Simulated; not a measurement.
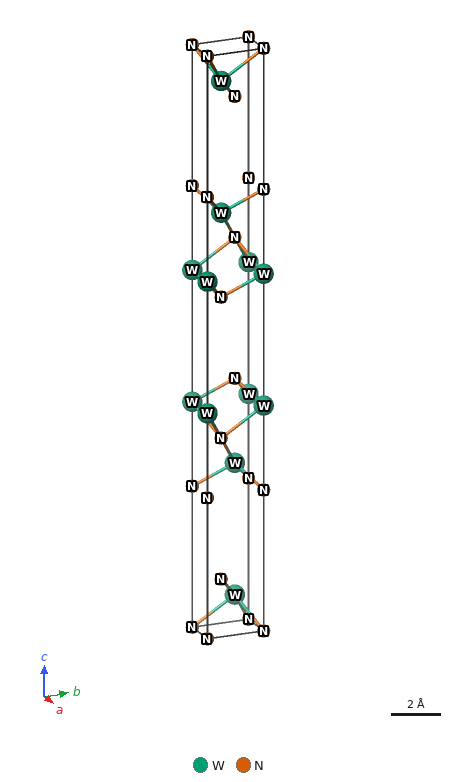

**Figure 1.** The structure as given in the input (ball-and-stick view of the cell 3 times as large as that of the calculation, set on its symmetry axes, seen slightly off an axis). Near neighbours in the crystal (not all of them lie inside the picture): W has 6 N at 2.01 to 2.21 Å; N has 3 W at 2.01 Å; N has 6 W at 2.21 Å.

## Single-point calculation, with input and output: W$_{2}$N$_{3}$

The run: single-point calculation of W$_{2}$N$_{3}$ (R-3m, 5 atoms in the cell). Method and program: DFT, PBE, plane waves, PAW, Ueff = 1 eV on W d.

The structure was made by a generator, so it may or may not be a known phase.

Input:
```yaml
crystal:
  lattice:
    - [1.5447172311, 0.8918429092, 8.0867029851]
    - [-1.5447172311, 0.8918429092, 8.0867029851]
    - [0.0, -1.7836858184, 8.0867029851]
  atoms:
    - { symbol: W, position: [0.3868899545, 0.3868899545, 0.3868899545] }
    - { symbol: W, position: [0.6131100455, 0.6131100455, 0.6131100455] }
    - { symbol: "N", position: [0.7580111015, 0.7580111015, 0.7580111015] }
    - { symbol: "N", position: [0.2419888985, 0.2419888985, 0.2419888985] }
    - { symbol: "N", position: [0.0, 0.0, 0.0] }
  symmetry: { detect: false }
basis:
  ecutwfc: 420
kpoints:
  mp_grid: { grid: [15, 15, 15] }
hamiltonian:
  xc: pbe
  hubbard: { sites: [{ species: W, l: d, u_eff: 1.0 }], double_counting: fll }
scf:
  occupations: { method: gaussian, width: 0.1 }
output:
  forces: true
  eigenvalues: true
  stress: true
```

Hardware: 1 thread of Intel Xeon (Granite Rapids), 192 GiB of memory available, shared host.

Launched with:
```bash
dft run input.yaml --threads 1 --pin off --max-ram 2560MiB --backend cpu --events-out ev --progress --plain --runs-dir out
```

Output:
```
basis.fft_grid_basis auto: the FFT boxes are laid along the combinations [[1, 0, -1], [0, 1, -1], [0, 0, 1]] of the cell's own vectors, 3.089, 3.089 and 8.281 Å long. The dense box has 24×24×60 points. Along the cell's own vectors, as sized, it would have 60×60×60, 6.25 times as many. Of the 12 symmetry operations that the crystal satisfies within crystal.symmetry.tolerance (time reversal apart; of a slab, those that keep its plane) the dense box along the cell's own vectors carries 12, and the one as laid loses 8 of those. basis.fft_grid_basis: typed keeps the cell's own vectors: state it where this run's energies or levels are differenced outside the engine with another run's, or held beside a run that keeps those vectors.
W: projections on atomic orbitals take those of the free atom [Kr 4d10 4f14] 5s2 5p6 5d4 6s2, of charge +0.00 (hamiltonian.pseudopotentials.projection_atoms); the dataset's partial waves leave at most 6.5e-5 of an orbital's norm unspanned inside its sphere
N: projections on atomic orbitals take those of the free atom [He] 2s2 2p3, of charge +0.00 (hamiltonian.pseudopotentials.projection_atoms); the dataset's partial waves leave at most 9.3e-9 of an orbital's norm unspanned inside its sphere
Engine: dft, x86_64-unknown-linux-gnu
Pseudopotentials: kind: paw
Pseudopotential: W, paw, valence charge 14, recommended cutoff 420 eV (normal), W.paw
Pseudopotential: N, paw, valence charge 5, recommended cutoff 420 eV (normal), N.paw
Functional definition: PBE
  parameter kappa = 0.804
  parameter beta = 0.06672455060314922
  exchange = pbe_x(kappa = kappa, mu = beta*pi^2/3)
  correlation = pbe_c(beta = beta)
Error: memory limit exceeded: the `energy derivatives` phase needs 3.51 GiB against the run's memory maximum of 2.50 GiB; largest carriers: hubbard atomic tables 1.05 GiB, hubbard raw tables 1.05 GiB, wavefunctions 0.89 GiB, unmodelled-tail allowance 0.28 GiB, plane-wave basis 0.13 GiB; wavefunction blocks cannot be spilled: the DFT+U terms tabulate every k-point at once
with nothing else changed it takes a maximum of at least 3.52 GiB, with nothing to spare, and 3.87 GiB leaves up to a tenth: --max-ram 3.87GiB where that set the maximum, else more of the term that did, and with no share typed, where 3.87 GiB is over 0.88 of the host's memory or its container's limit, a share of 0.88 or more that holds the maximum too (--max-ram-frac F), where one does; The budget is ten elevenths of this run's memory maximum, which was set by `override`, `--max-ram`. Only more of that lifts it, as far as the next of its terms, where there is one: `probe`, the memory found free on the host or within its container's limit (plus what this process already holds); `hard-limit-fraction`, `--max-ram-frac`'s share of the host's memory or its container's limit, at most the whole. Or run on fewer --threads (every phase holds memory for each worker), or reduce the deck (k-points, bands, cutoff, basis.xc_grid; a resume cannot: its deck is fixed); --dry-run prints the memory plan (there is none under scf.eigensolver.kind: dense, nor of a phonons: deck that is refused for the q-mesh of its integrals; under relax.cell it leaves out what runs after the relaxation; the manual's page Python interface lists what else it leaves out, under The engine at run.memory_plan())
```

What the run reported:

- outcome: refused by the program
- space group (tolerance 0.01 Å): R-3m (166)

What went wrong:

Settings chosen away from the usual ones: kpoints.mp_grid.grid set to [15, 15, 15] (from [12, 12, 12]); crystal.symmetry set to {"detect": false}; hamiltonian.hubbard set to {"sites": [{"species": "W", "l": "d", "u_eff": 1.0}], "double_counting": "fll"}. The program refused the input: “memory limit exceeded: the `energy derivatives` phase needs 3.51 GiB against the run's memory maximum of 2.50 GiB; largest carriers: hubbard atomic tables 1.05 GiB, hubbard raw tables 1.05 GiB, wavefunctions 0.89 GiB, unmodelled-tail allowance 0.28 GiB, plane-wave basis 0.13 GiB …”

Timing: the run behind this (5 atoms in its input) lasted 17 s of wall time on one thread of Intel Xeon 6975P-C (Granite Rapids). The machine was shared, and the program was a development build.
